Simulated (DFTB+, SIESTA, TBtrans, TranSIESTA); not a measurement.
**Transport through biphenyldithiolate between two C chains (relaxed at zero bias, lead layers held)**

A study of how the conductance of biphenyldithiolate between two C chains (relaxed at zero bias, lead layers held) changes with the level of theory. The current runs along the third cell vector; the first and last atoms are layers of the leads.

Method: PBE, numerical atomic orbitals (DZP), PseudoDojo norm-conserving files converted to PSML; other levels are named step by step, in the first sound run; inputs show where later runs differ, in SIESTA 5.4.2, TranSIESTA 5.4.2, TBtrans 5.4.2, DFTB+ 25.1 with libNEGF and DFTB+ 25.1.

**1. Set-up**

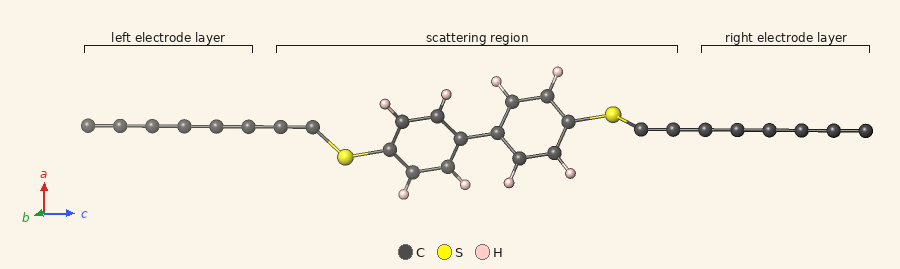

The cell as given, from the side, with the c axis across the page (carbon dark grey, sulfur yellow, hydrogen pink).

The cell holds 38 atoms: 28 C, 2 S and 8 H. Cell: a = 11.839 Å, b = 9.793 Å, c = 32.298 Å, α = 90.0°, β = 90.0°, γ = 90.0°. Regions: left electrode layer, 6 atoms (6 C); scattering region, 26 atoms (16 C, 2 S and 8 H); right electrode layer, 6 atoms (6 C). Vacuum lies along a and b. The structure's axis is c.

**2. Relaxation with the leads held**

Contact distances set the coupling to the leads, so they are relaxed before any transport step; the lead layers are held so that they stay copies of the electrode cell.

File RELAX.fdf:

```
SystemLabel RELAX
NumberOfAtoms 38
NumberOfSpecies 3
%block ChemicalSpeciesLabel
  1 6 C
  2 16 S
  3 1 H
%endblock ChemicalSpeciesLabel
LatticeConstant 1.0 Ang
%block LatticeVectors
  11.838999 0.000000 0.000000
  0.000000 9.792978 0.000000
  0.000000 0.000000 32.298288
%endblock LatticeVectors
AtomicCoordinatesFormat Ang
%block AtomicCoordinatesAndAtomicSpecies
  5.919500 4.896489 0.640000 1
  5.919500 4.896489 1.920000 1
  5.919500 4.896489 3.200000 1
  5.919500 4.896489 4.480000 1
  5.919500 4.896489 5.760000 1
  5.919500 4.896489 7.040000 1
  5.919500 4.896489 8.320000 1
  5.919500 4.896489 9.600000 1
  4.748536 4.895666 10.900516 2
  5.045743 4.722230 12.645182 1
  6.886910 5.858394 12.645456 3
  3.250000 3.572764 12.996753 3
  6.171747 5.294182 13.238642 1
  4.136285 4.022360 13.438562 1
  6.390577 5.156548 14.614247 1
  4.356726 3.886877 14.813843 1
  7.270967 5.621740 15.054022 3
  3.637693 3.323890 15.406103 3
  5.487881 4.450343 15.425662 1
  7.710381 3.479315 16.676943 3
  5.718770 4.308440 16.872371 1
  6.928524 3.794126 17.365591 1
  3.786586 5.090304 17.460055 3
  4.735190 4.680925 17.802851 1
  7.148579 3.658356 18.740919 1
  8.094631 3.250000 19.088853 3
  4.953567 4.547475 19.178935 1
  6.164081 4.040187 19.652749 1
  4.166161 4.842210 19.867970 3
  6.453752 3.854854 21.397492 2
  5.919500 4.896489 22.698288 1
  5.919500 4.896489 23.978288 1
  5.919500 4.896489 25.258288 1
  5.919500 4.896489 26.538288 1
  5.919500 4.896489 27.818288 1
  5.919500 4.896489 29.098288 1
  5.919500 4.896489 30.378288 1
  5.919500 4.896489 31.658288 1
%endblock AtomicCoordinatesAndAtomicSpecies
XC.Functional GGA
XC.Authors PBE
PAO.BasisSize DZP
PAO.EnergyShift 0.01 Ry
PAO.SplitNorm 0.15
Mesh.Cutoff 250 Ry
ElectronicTemperature 800 K
Spin non-polarized
MaxSCFIterations 100
SCF.MustConverge false
SCF.DM.Tolerance 0.0002
SCF.H.Tolerance 0.002 eV
SCF.Mixer.Method Pulay
SCF.Mixer.Weight 0.1
SCF.Mixer.History 10
WriteMullikenPop 1
%block kgrid.MonkhorstPack
  1 0 0 0.0
  0 1 0 0.0
  0 0 3 0.0
%endblock kgrid.MonkhorstPack
MD.TypeOfRun Broyden
MD.Steps 40
MD.MaxForceTol 0.05 eV/Ang
MD.MaxDispl 0.15 Ang
Geometry.Must.Converge false
WriteForces true
WriteMDXmol true
%block Geometry.Constraints
  atom [1 -- 6]
  atom [33 -- 38]
%endblock Geometry.Constraints
```

The run is started by

```sh
OMP_NUM_THREADS=1 mpirun -n 2 siesta RELAX.fdf > relax.out
```

Log:

```text
[set-up: chosen lines alone; mixer, timer, moment and ruler lines and repeats of a warning are left out throughout]
                           *  WELCOME TO SIESTA  *
reinit: Reading from file RELAX.fdf
reinit: System Label: RELAX
%block PAO.Basis                 # Define Basis set
# WARNING: This information might be incomplete!
C                     2                    # Species label, number of l-shells
 n=2   0   2                         # n, l, Nzeta
   4.484      3.048
   1.000      1.000
 n=2   1   2 P   1                   # n, l, Nzeta, Polarization, NzetaPol
   5.436      3.692
   1.000      1.000
S                     2                    # Species label, number of l-shells
 n=3   0   2                         # n, l, Nzeta
   4.449      3.085
   1.000      1.000
 n=3   1   2 P   1                   # n, l, Nzeta, Polarization, NzetaPol
   5.501      3.851
   1.000      1.000
H                     1                    # Species label, number of l-shells
 n=1   0   2 P   1                   # n, l, Nzeta, Polarization, NzetaPol
   5.233      3.529
   1.000      1.000
%endblock PAO.Basis
siesta: System type = chain
initatomlists: Number of atoms, orbitals, and projectors:     38   430   300
redata: Spin configuration                          = none
redata: Mesh Cutoff                                 =   250.0000 Ry
redata: Max. number of SCF Iter                     =      100
Total number of electrons:   132.000000
siesta: k-grid: Number of k-points = 2
  [ 1 -- 6 ]
  [ 33 -- 38 ]
                        Begin Broyden opt. move =      0
Attempting to read DM from file... Failed...
InitMesh: MESH = 120 x 96 x 320 = 3686400
InitMesh: Mesh cutoff (required, used) =   250.000   265.592 Ry
[...]
iscf     Eharris(eV)        E_KS(eV)     FreeEng(eV)     dDmax    Ef(eV) dHmax(eV)
   scf:    1    -5261.111085    -5264.945500    -5264.973683  1.932702 -5.715532 11.540103
   scf:    2    -5284.328165    -5278.971629    -5278.978944  0.307904 -5.451683  5.287103
   scf:    3    -5282.203062    -5280.697931    -5280.704448  0.029494 -5.283593  3.736085
   scf:    4    -5283.658415    -5282.751946    -5282.757993  0.068483 -4.716571  1.614239
   scf:    5    -5283.152770    -5283.003473    -5283.010295  0.031891 -4.452506  1.103852
   scf:    6    -5283.128158    -5283.097890    -5283.105635  0.022965 -4.330116  0.341688
   scf:    7    -5283.125471    -5283.115576    -5283.123350  0.004860 -4.299794  0.124286
   scf:    8    -5283.120176    -5283.118171    -5283.125943  0.001048 -4.292811  0.093456
   scf:    9    -5283.120870    -5283.119724    -5283.127512  0.001109 -4.287263  0.053725
   scf:   10    -5283.120165    -5283.120058    -5283.127835  0.000998 -4.290102  0.042421
   scf:   11    -5283.120614    -5283.120392    -5283.128204  0.001146 -4.291416  0.012987
   scf:   12    -5283.120401    -5283.120408    -5283.128248  0.000527 -4.292460  0.005731
[... 81 or more further cycles, with the geometry moves between them ...]
   scf:    3    -5284.495545    -5284.494899    -5284.500199  0.003055 -4.314945  0.007994
   scf:    4    -5284.494905    -5284.494904    -5284.500204  0.000053 -4.314682  0.001419
SCF Convergence by DM+H criterion
max |DM_out - DM_in|         :     0.0000530551
max |H_out - H_in|      (eV) :     0.0014188207
SCF cycle converged after 4 iterations
[...]
siesta: E_KS(eV) =            -5284.4949
[...]
Max    0.056961    constrained
[...]
Begin Broyden opt. move =     26
[...]
InitMesh: MESH = 120 x 96 x 320 = 3686400
InitMesh: Mesh cutoff (required, used) =   250.000   265.592 Ry
[...]
iscf     Eharris(eV)        E_KS(eV)     FreeEng(eV)     dDmax    Ef(eV) dHmax(eV)
   scf:    1    -5284.495091    -5284.498482    -5284.503683  0.023726 -4.315547  0.045372
   scf:    2    -5284.477006    -5284.491734    -5284.496866  0.004279 -4.307856  0.328239
   scf:    3    -5284.499349    -5284.498655    -5284.503847  0.003762 -4.314355  0.009678
   scf:    4    -5284.498667    -5284.498662    -5284.503853  0.000061 -4.314082  0.002652
   scf:    5    -5284.498666    -5284.498664    -5284.503855  0.000033 -4.313945  0.001410
SCF Convergence by DM+H criterion
max |DM_out - DM_in|         :     0.0000333755
max |H_out - H_in|      (eV) :     0.0014102171
SCF cycle converged after 5 iterations
[...]
siesta: E_KS(eV) =            -5284.4987
[...]
Max    0.051879    constrained
[...]
Begin Broyden opt. move =     27
[...]
InitMesh: MESH = 120 x 96 x 320 = 3686400
InitMesh: Mesh cutoff (required, used) =   250.000   265.592 Ry
[...]
iscf     Eharris(eV)        E_KS(eV)     FreeEng(eV)     dDmax    Ef(eV) dHmax(eV)
   scf:    1    -5284.501977    -5284.501756    -5284.506831  0.065647 -4.314464  0.056888
   scf:    2    -5284.472376    -5284.492457    -5284.497480  0.005020 -4.308738  0.424646
   scf:    3    -5284.502862    -5284.501941    -5284.507011  0.004488 -4.313697  0.005593
   scf:    4    -5284.501949    -5284.501946    -5284.507016  0.000049 -4.313582  0.003078
   scf:    5    -5284.501948    -5284.501947    -5284.507018  0.000042 -4.313471  0.001227
SCF Convergence by DM+H criterion
max |DM_out - DM_in|         :     0.0000418749
max |H_out - H_in|      (eV) :     0.0012274559
SCF cycle converged after 5 iterations
[...]
siesta: E_KS(eV) =            -5284.5019
[...]
Max    0.045879    constrained
[...]
outcoor: Relaxed atomic coordinates (Ang):
[...]
siesta: Final energy (eV):
siesta:  Band Struct. =   -1660.413563
siesta:       Kinetic =    3389.867703
siesta:       Hartree =    9565.110906
siesta:         Edftu =       0.000000
siesta:       Eso     =       0.000000
siesta:    Ext. field =       0.000000
siesta:         Exch. =   -1696.342143
siesta:         Corr. =    -156.248129
siesta:     Bulk bias =       0.000000
siesta:   Exch.-corr. =   -1852.590272
siesta:  Ion-electron =  -22170.692651
siesta:       Ion-ion =    5783.802366
siesta:       Ekinion =       0.000000
siesta: D3 dispersion =       0.000000
siesta:         Total =   -5284.501947
siesta:         Fermi =      -4.313471
[...]
WARNING: BASIS_ENTHALPY and BASIS_HARRIS_ENTHALPY files are deprecated. They will be removed in future releases.
[...]
Job completed
Job completed
```

Elapsed: 7 min, on 2 MPI ranks of AMD EPYC 9R14 (Zen 4), shared host; peak memory 0.91 GiB.

The steps of the relaxation (22 of 27):

```
step  energy less that of the first step (eV)
   1                                   0.0000
   2                                  -0.6652
   3                                  -0.8003
   5                                  -1.0247
   6                                  -1.0781
   7                                  -1.1116
   8                                  -1.1753
  10                                  -1.2439
  11                                  -1.2870
  12                                  -1.3051
  13                                  -1.3221
  15                                  -1.3390
  16                                  -1.3449
  17                                  -1.3494
  18                                  -1.3514
  20                                  -1.3561
  21                                  -1.3587
  22                                  -1.3613
  23                                  -1.3652
  25                                  -1.3722
  26                                  -1.3745
  27                                  -1.3783
```

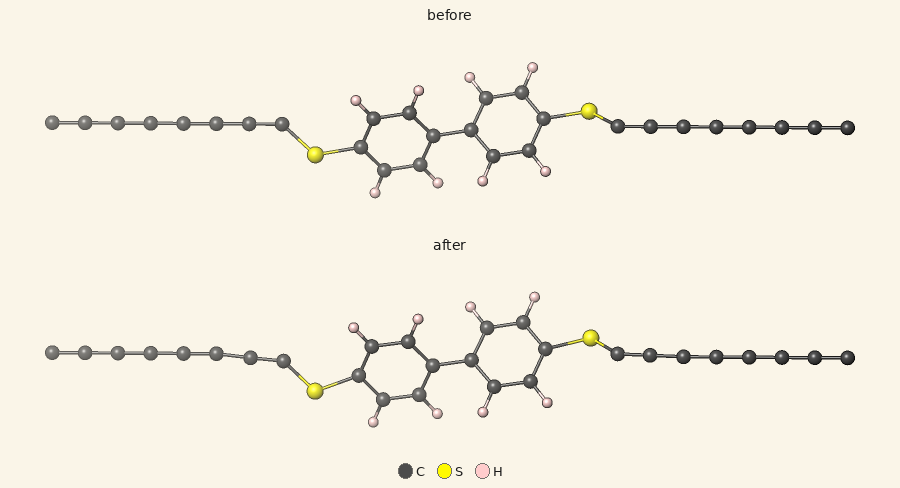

The structure before and after the relaxation, drawn at the same scale.

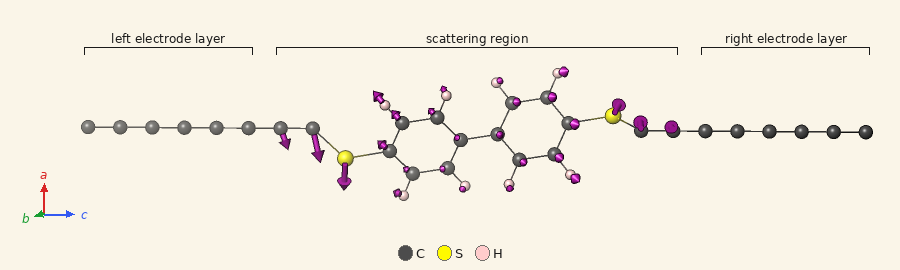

Displacements in the relaxation, exaggerated; the longest in the cell stands for 0.30 Å.

The atoms that moved most (Å):

| atom | dx | dy | dz | length |
| --- | --- | --- | --- | --- |
| C31 | 0.084 | -0.283 | -0.056 | 0.300 |
| S9 | -0.251 | -0.158 | -0.039 | 0.299 |
| C8 | -0.265 | -0.001 | 0.059 | 0.272 |
| S30 | 0.114 | -0.243 | 0.023 | 0.269 |
| C32 | 0.043 | -0.160 | -0.052 | 0.174 |
| C7 | -0.149 | 0.005 | 0.053 | 0.158 |
| H11 | 0.104 | -0.039 | -0.094 | 0.145 |
| H29 | -0.046 | 0.077 | 0.078 | 0.119 |

Final coordinates:

```cif
data_structure
_symmetry_space_group_name_H-M 'P 1'
_symmetry_Int_Tables_number 1
_cell_length_a 11.8390
_cell_length_b 9.7930
_cell_length_c 32.2983
_cell_angle_alpha 90.000
_cell_angle_beta 90.000
_cell_angle_gamma 90.000
_cell_volume 3744.63
loop_
_atom_site_label
_atom_site_type_symbol
_atom_site_fract_x
_atom_site_fract_y
_atom_site_fract_z
_atom_site_occupancy
C1 C 0.50000 0.50000 0.01982 1
C2 C 0.50000 0.50000 0.05945 1
C3 C 0.50000 0.50000 0.09908 1
C4 C 0.50000 0.50000 0.13871 1
C5 C 0.50000 0.50000 0.17834 1
C6 C 0.50000 0.50000 0.21797 1
C7 C 0.48742 0.50049 0.25925 1
C8 C 0.47761 0.49985 0.29907 1
S9 S 0.37990 0.48381 0.33630 1
C10 C 0.43157 0.47789 0.38881 1
H11 H 0.59048 0.59424 0.38862 1
H12 H 0.27679 0.36136 0.40009 1
C13 C 0.52810 0.53737 0.40758 1
C14 C 0.35187 0.40974 0.41457 1
C15 C 0.54397 0.52539 0.45095 1
C16 C 0.36763 0.40078 0.45772 1
H17 H 0.61908 0.57400 0.46531 1
H18 H 0.30508 0.34361 0.47654 1
C19 C 0.46467 0.45771 0.47712 1
H20 H 0.65285 0.35834 0.51745 1
C21 C 0.48289 0.44509 0.52313 1
C22 C 0.58616 0.39314 0.53917 1
H23 H 0.31670 0.52373 0.54103 1
C24 C 0.39844 0.48299 0.55247 1
C25 C 0.60443 0.38108 0.58219 1
H26 H 0.68546 0.33864 0.59375 1
C27 C 0.41585 0.47183 0.59573 1
C28 C 0.51997 0.42096 0.61111 1
H29 H 0.34804 0.50233 0.61756 1
S30 S 0.55478 0.36887 0.66321 1
C31 C 0.50706 0.47111 0.70102 1
C32 C 0.50367 0.48368 0.74079 1
C33 C 0.50000 0.50000 0.78203 1
C34 C 0.50000 0.50000 0.82166 1
C35 C 0.50000 0.50000 0.86129 1
C36 C 0.50000 0.50000 0.90092 1
C37 C 0.50000 0.50000 0.94055 1
C38 C 0.50000 0.50000 0.98018 1
```

This step gave:

```
free energy                            : -5284.5070 eV
Fermi energy                           : -4.313 eV
orbitals                               : 430
largest force component on a free atom : 0.04588 eV/Å
geometry steps                         : 28
```

The path lists 27 of the run's 28 geometries; the energy of the last one is missing from the table. From the first geometry to the last the energy changes by -1.38 eV.

**3. The electrode**

This step: PBE, numerical atomic orbitals (DZP), PseudoDojo norm-conserving files converted to PSML; periodic bulk run (SIESTA 5.4.2).

System of this step: principal layer of the lead. The cell holds 6 atoms: 6 C. Cell: a = 11.839 Å, b = 9.793 Å, c = 7.680 Å, α = 90.0°, β = 90.0°, γ = 90.0°. Vacuum lies along a and b. The structure's axis is c.

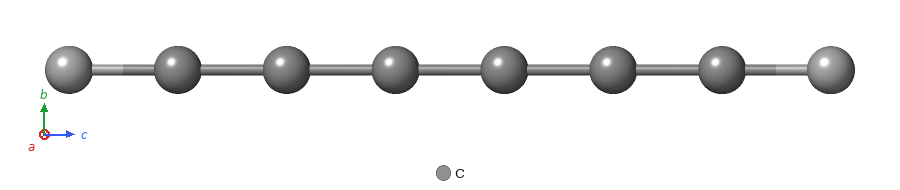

The cell of this step (carbon grey). Some periodic images of atoms are drawn too.

The half-infinite leads enter through self-energies, which come from the Hamiltonian of one bulk principal layer. This run also gives the lead's Fermi level, to which the junction is matched.

File ELEC.fdf:

```
SystemLabel ELEC
NumberOfAtoms 6
NumberOfSpecies 3
%block ChemicalSpeciesLabel
  1 6 C
  2 16 S
  3 1 H
%endblock ChemicalSpeciesLabel
LatticeConstant 1.0 Ang
%block LatticeVectors
  11.838999 0.000000 0.000000
  0.000000 9.792978 0.000000
  0.000000 0.000000 7.680000
%endblock LatticeVectors
AtomicCoordinatesFormat Ang
%block AtomicCoordinatesAndAtomicSpecies
  5.919500 4.896489 0.640000 1
  5.919500 4.896489 1.920000 1
  5.919500 4.896489 3.200000 1
  5.919500 4.896489 4.480000 1
  5.919500 4.896489 5.760000 1
  5.919500 4.896489 7.040000 1
%endblock AtomicCoordinatesAndAtomicSpecies
XC.Functional GGA
XC.Authors PBE
PAO.BasisSize DZP
PAO.EnergyShift 0.01 Ry
PAO.SplitNorm 0.15
Mesh.Cutoff 250 Ry
ElectronicTemperature 300 K
Spin non-polarized
MaxSCFIterations 200
SCF.MustConverge true
SCF.DM.Tolerance 0.0001
SCF.H.Tolerance 0.001 eV
SCF.Mixer.Method Pulay
SCF.Mixer.Weight 0.1
SCF.Mixer.History 10
WriteMullikenPop 1
%block kgrid.MonkhorstPack
  1 0 0 0.0
  0 1 0 0.0
  0 0 40 0.0
%endblock kgrid.MonkhorstPack
Diag.ParallelOverK true
TS.HS.Save true
TS.DE.Save true
```

The run is started by

```sh
OMP_NUM_THREADS=1 mpirun -n 2 siesta ELEC.fdf > dzp.lead.out
```

Log:

```text
[set-up: chosen lines alone; mixer, timer, moment and ruler lines and repeats of a warning are left out throughout]
                           *  WELCOME TO SIESTA  *
reinit: Reading from file ELEC.fdf
reinit: System Label: ELEC
%block PAO.Basis                 # Define Basis set
# WARNING: This information might be incomplete!
C                     2                    # Species label, number of l-shells
 n=2   0   2                         # n, l, Nzeta
   4.484      3.048
   1.000      1.000
 n=2   1   2 P   1                   # n, l, Nzeta, Polarization, NzetaPol
   5.436      3.692
   1.000      1.000
S                     2                    # Species label, number of l-shells
 n=3   0   2                         # n, l, Nzeta
   4.449      3.085
   1.000      1.000
 n=3   1   2 P   1                   # n, l, Nzeta, Polarization, NzetaPol
   5.501      3.851
   1.000      1.000
H                     1                    # Species label, number of l-shells
 n=1   0   2 P   1                   # n, l, Nzeta, Polarization, NzetaPol
   5.233      3.529
   1.000      1.000
%endblock PAO.Basis
siesta: System type = chain
initatomlists: Number of atoms, orbitals, and projectors:      6    78    48
redata: Spin configuration                          = none
redata: Mesh Cutoff                                 =   250.0000 Ry
redata: Max. number of SCF Iter                     =      200
Total number of electrons:    24.000000
siesta: k-grid: Number of k-points = 21
Attempting to read DM from file... Failed...
InitMesh: MESH = 120 x 96 x 80 = 921600
InitMesh: Mesh cutoff (required, used) =   250.000   265.592 Ry
[...]
iscf     Eharris(eV)        E_KS(eV)     FreeEng(eV)     dDmax    Ef(eV) dHmax(eV)
   scf:    1     -981.217869     -973.692759     -973.696444  1.930712 -6.344986  3.837486
   scf:    2     -973.997883     -973.847377     -973.851061  0.010754 -6.101017  3.261475
   scf:    3     -974.534927     -974.262681     -974.266361  0.067547 -4.756336  0.082522
   scf:    4     -974.116375     -974.200612     -974.204295  0.031293 -5.414041  1.289317
   scf:    5     -974.304390     -974.263107     -974.266788  0.028335 -4.833192  0.020271
mix: Pulay -- inversion failed, > SVD [rank/size] 2 / 4
   scf:    6     -974.263128     -974.263120     -974.266801  0.000472 -4.823554  0.000456
   scf:    7     -974.263121     -974.263121     -974.266801  0.000014 -4.823598  0.000467
SCF Convergence by DM+H criterion
max |DM_out - DM_in|         :     0.0000138529
max |H_out - H_in|      (eV) :     0.0004668086
SCF cycle converged after 7 iterations
[...]
siesta: E_KS(eV) =             -974.2631
[...]
Max    0.004601    constrained
[...]
siesta: Final energy (eV):
siesta:  Band Struct. =    -314.326909
siesta:       Kinetic =     656.701499
siesta:       Hartree =    1479.277819
siesta:         Edftu =       0.000000
siesta:       Eso     =       0.000000
siesta:    Ext. field =       0.000000
siesta:         Exch. =    -314.770076
siesta:         Corr. =     -28.551782
siesta:     Bulk bias =       0.000000
siesta:   Exch.-corr. =    -343.321858
siesta:  Ion-electron =   -3556.026355
siesta:       Ion-ion =     789.105775
siesta:       Ekinion =       0.000000
siesta: D3 dispersion =       0.000000
siesta:         Total =    -974.263121
siesta:         Fermi =      -4.823598
[...]
WARNING: BASIS_ENTHALPY and BASIS_HARRIS_ENTHALPY files are deprecated. They will be removed in future releases.
[...]
Mulliken Atomic Populations:
Atom #   charge [q] valence [e]  Species
     1     0.000024    3.999976  C
     2    -0.000048    4.000048  C
     3     0.000024    3.999976  C
     4     0.000024    3.999976  C
     5    -0.000048    4.000048  C
     6     0.000024    3.999976  C
--------------------
 Total     0.000000
[...]
Job completed
Job completed
```

The job ended after 4.7 s (2 MPI ranks; peak memory 0.44 GiB).

This step gave:

| Quantity | Value |
| --- | --- |
| free energy | -974.2668 eV |
| Fermi energy | -4.824 eV |
| orbitals | 78 |
| largest coupling past the next principal layer | 0 eV |

SIESTA lists orbital radii in bohr. The longest on the lead's atoms, 5.44 bohr, is 2.88 Å, so two such orbitals overlap up to 5.75 Å; the nearest atoms of layers two apart are 8.96 Å apart. The projectors of the pseudopotentials let the Hamiltonian reach a little farther than the overlap.

A principal layer may touch only the next one. The stored Hamiltonian has no element past the next layer.

[end of part 1 of 6]

[Logs are printed without paths, hosts, clocks, repeated set-up lines and the standing remarks that a program may print on its own settings, such as how far it seeks lower states.]

[Hosts, paths, dates, database ids (printed as entryN), source tags and the programs' standing remarks are cut or masked in the printed files.]

[The hand estimate by Mott's formula is printed only where it lies within 25 % of the full integral.]
